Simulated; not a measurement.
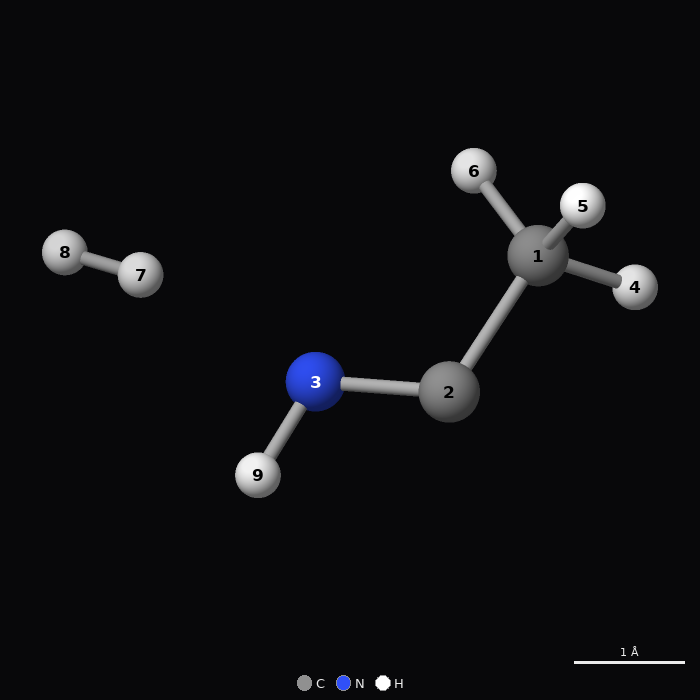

The species has charge −1 and is a spin singlet. The geometry was computed by an optimisation with PBE-D4/def2-SVPD. No frequency run is at hand to confirm it as a minimum.

Describe the coordination of atom 1.

Answer. C1 has 4 neighbours (C2 at 1.53, H4 at 1.11, H5 at 1.11, H6 at 1.13 Å); the arrangement is tetrahedral.

Describe the coordination of atom 3.

Answer. N3 has 2 neighbours (C2 at 1.31, H9 at 1.04 Å); the arrangement is bent.

What is the geometry at C2?

Answer. C2 has 2 neighbours (C1 at 1.53, N3 at 1.31 Å); the arrangement is bent.

Cost: the calculation behind this (9 atoms in its input) took 45 s of wall time on 2 threads of Arm Neoverse V2. The host was shared, so the time is rough. The program was a development build.
